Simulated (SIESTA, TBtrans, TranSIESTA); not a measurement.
# C2 in line between two Rh chains as built, then relaxed: current against bias, fitted and tested on a withheld row

System: C2 in line between two Rh chains as built, then relaxed, 12 Rh and 2 C in the cell. Cell as run: a = 9.000, b = 9.000, c = 30.071 Å, angles 90.0, 90.0, 90.0°, 14 atoms.

Method: PBE, numerical atomic orbitals (DZP), PseudoDojo norm-conserving files converted to PSML; open system by non-equilibrium Green functions (SIESTA 5.4.2, TranSIESTA 5.4.2 and TBtrans 5.4.2). No spin polarisation was allowed, although thin structures of Rh can carry moments.

Current through one cell, both spins, from the zero-bias transmission.

The table, with one value held back:

```csv
bias (V),current (μA)
0,0.0
0.25,44.6
0.5,89.1
0.75,133.5
1,?
1.25,222.2
1.5,266.6
```

**Question.** Fit the rows given and predict the current at bias = 1 V.

**Law.** With a transmission fixed at zero bias and a window split evenly, the current is odd in the bias: the first term is the conductance and the next ones follow the change of the transmission across the window. In symbols, I = c1 V + c3 V³ + c5 V⁵, with current in μA.

**Fit.** Least squares on 5 rows gives c1 = 178.329, c3 = -0.61114 and c5 = 0.15455.

| bias (V) | computed | fit | computed − fit |
| --- | --- | --- | --- |
| 0.25 | 44.6 | 44.57 | 0.03 |
| 0.5 | 89.1 | 89.09 | 0.01 |
| 0.75 | 133.5 | 133.53 | -0.03 |
| 1.25 | 222.2 | 222.19 | 0.01 |
| 1.5 | 266.6 | 266.60 | 0.00 |

In this fit the linear term is a conductance of 2.3 G₀ (G₀ = 77.48 μS).

**Prediction.** At bias = 1 V the law predicts 177.87 μA. The computed value is 177.9 μA, within one unit of its last digit of the prediction. The row lies between fitted rows, so this is an interpolation. The miss is of the size of the rounding of the printed values.

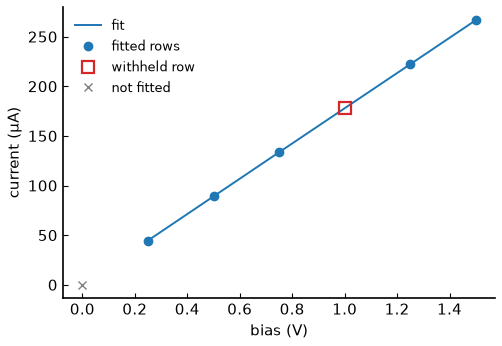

The rows, the fitted law and the withheld row.

Wall times in the study that this comes from, which may hold more runs than are used here (TBtrans, transmission, PBE, Rh6C, 14 atoms, k-mesh 1×1×2, basis DZP, transverse mesh 1×1): 6 runs, 2.6 to 3.1 s each, on 4 MPI ranks of Intel Xeon Platinum 8559C (Emerald Rapids), shared host.

Each time is that of one step. Some steps read the files of earlier runs, which need not all be listed here.

[Logs are printed without paths, hosts, clocks, repeated set-up lines and the standing remarks that a program may print on its own settings, such as how far it seeks lower states.]

[Hosts, paths, dates, database ids (printed as entryN), source tags and the programs' standing remarks are cut or masked in the printed files.]
